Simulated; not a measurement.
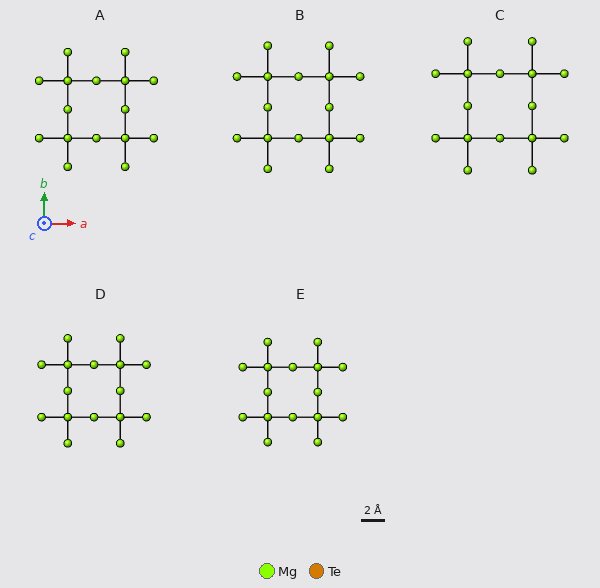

5 geometries from one relaxation of solid Mg3Te (a generated structure, set up in Pm-3m) (coarse preliminary run), in shuffled order. The picture is a ball-and-stick view of the cell of the calculation, seen along the c axis.

Method: DFT PBE, scalar-relativistic, plane waves, PAW. Set-up: plane-wave cutoff 420 eV; k-point mesh 4 × 4 × 4; occupations gaussian; smearing width 0.1 eV; no spin polarisation; cell and atoms relaxed; force threshold 0.04 eV/Å; at most 70 steps.

### Order the frames from highest to lowest energy.

E, D, A, B, C. They are steps 0, 1, 3, 5, 10, at +8.065 eV per cell of the calculation, +4.719 eV per cell of the calculation, +1.296 eV per cell of the calculation, +0.592 eV per cell of the calculation relative to the last. After 8 accepted moves (10 points after the start) the energy has fallen by 8.065 eV per cell of the calculation. All forces vanish by symmetry, so only the cell relaxes. Pressure: 51.20 GPa at the start and 0.33 GPa at the end. At 2 points the geometry stayed and the basis and grid were re-selected for the new cell (energy shift of 0.321 eV per cell of the calculation at most each time). No atom moves by more than 0.005 Å relative to the cell. The drawn cell changes as follows: a = b = c 4.442 → 5.720 Å (+28.8 %); the volume changes by +113.4 %. Some distances before and after: Mg–Te 2.221 → 2.860 Å. The space group stays Pm-3m (No. 221). The run took 43 s on 1 thread of AMD EPYC (Zen 3), with other jobs on the host, peak memory 0.43 GiB.
